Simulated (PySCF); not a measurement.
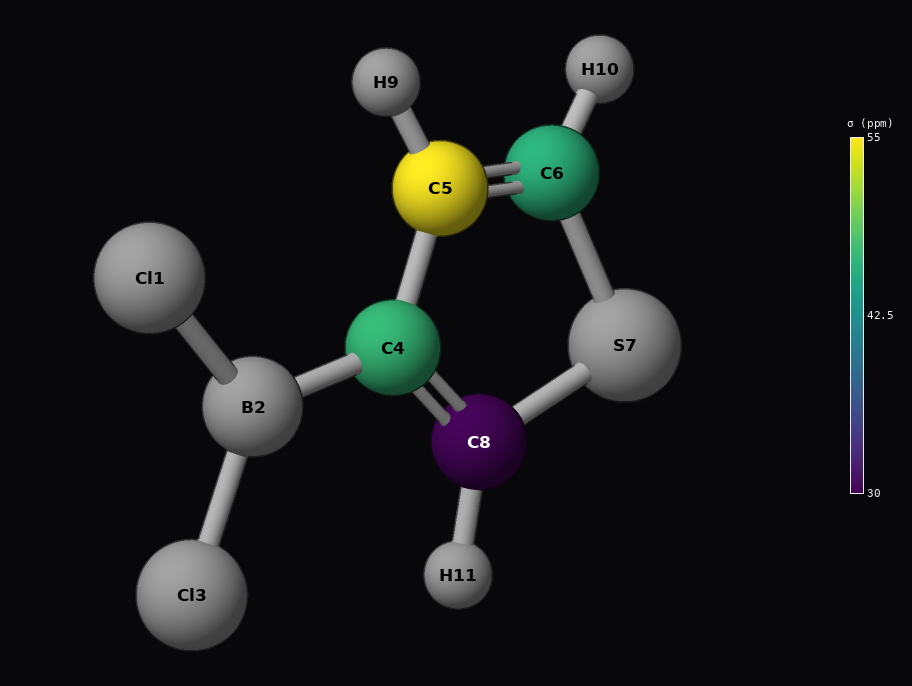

Atoms are coloured by their isotropic NMR shieldings (C only, the others grey). Geometry: a frame of a GFN2-xTB molecular-dynamics simulation, not a minimum. Properties computed with GIAO PBE0/pcSseg-1 NMR shielding, non-relativistic, gas phase (PySCF 2.14.0).

### Which C atom is the most shielded (lowest chemical shift)?

C5 (54.8 ppm).

### Which C atom is the least shielded (highest chemical shift)?

C8 (30.4 ppm).

### How wide is the range of C shifts?

24.4 ppm.

Give the isotropic NMR shieldings of the C atoms atom by atom.

```csv
atom,σ (ppm)
C4,46.7
C5,54.8
C6,46.0
C8,30.4
```

The PBE0/pcSseg-1 NMR shielding run behind this (11 atoms in its input) took 66 s of wall time on one thread (processor not recorded).
